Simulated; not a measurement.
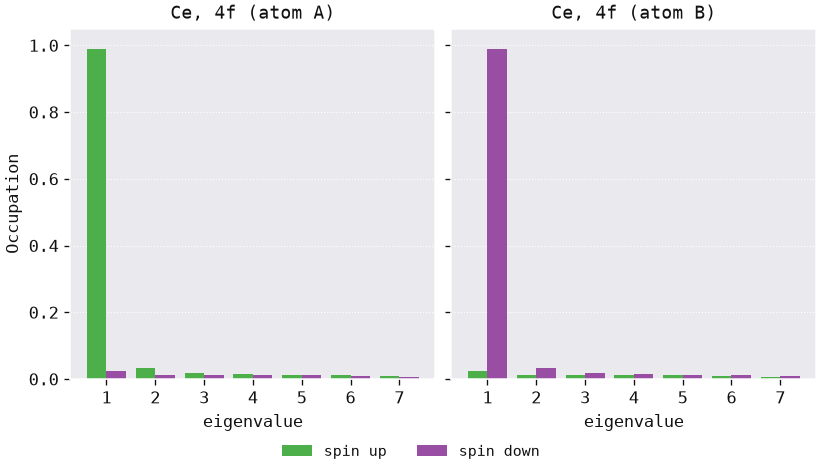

Eigenvalues of the local occupation matrix of the f shell, one panel for each unlike atom (Löwdin-orthogonalised atomic projectors).

System: CeClO, space group P4/nmm (No. 129), 6 atoms in the cell, PbFCl type.

```cif
data_structure
_symmetry_space_group_name_H-M 'P4/nmm:1'
_symmetry_Int_Tables_number 129
_cell_length_a 4.0191
_cell_length_b 4.0191
_cell_length_c 7.0858
_cell_angle_alpha 90.000
_cell_angle_beta 90.000
_cell_angle_gamma 90.000
_cell_volume 114.46
loop_
_atom_site_label
_atom_site_type_symbol
_atom_site_symmetry_multiplicity
_atom_site_Wyckoff_symbol
_atom_site_fract_x
_atom_site_fract_y
_atom_site_fract_z
_atom_site_occupancy
Ce1 Ce 2 c 0.50000 0.00000 0.20580 1
O1 O 2 a 0.00000 0.00000 0.00000 1
Cl1 Cl 2 c 0.50000 0.00000 0.64970 1
```

Level of theory: DFT r2SCAN+U+J, scalar-relativistic, plane waves, PAW, U = 2.5 eV, J = 0.7 eV on Ce atom 1 f; U = 2.5 eV, J = 0.7 eV on Ce atom 2 f, spin-polarised, 5×5×3 k mesh, 500 eV cutoff.

What configuration do these occupations show?

Counting eigenvalues over 0.6 as filled, Ce (atom A) has 1 filled f state (f¹), 1 up and 0 down; the eigenvalues sum to 1.2; Ce (atom B) has 1 filled f state (f¹), 0 up and 1 down; the eigenvalues sum to 1.2. The small eigenvalues come from mixing with neighbours' orbitals.

The run may have settled in a state above the lowest, so this need not be the ground state. Start of the run: random orbitals: random, high filling. Such runs often end in metastable states, so this need not be the lowest one. The shell occupations typed at the start changed during the run. The occupations of the open shells lower the symmetry of the state.

Run time: the run behind this (6 atoms in its input) took 3.8 min on 8 threads of Arm Neoverse V2, with a peak memory of 1.4 GiB. Launch command: `dft run input.yaml --threads 8 --pin off --max-ram 12288MiB --backend cpu --events-out ev --progress --plain --runs-dir out`. The host was shared, and the program was a development build.
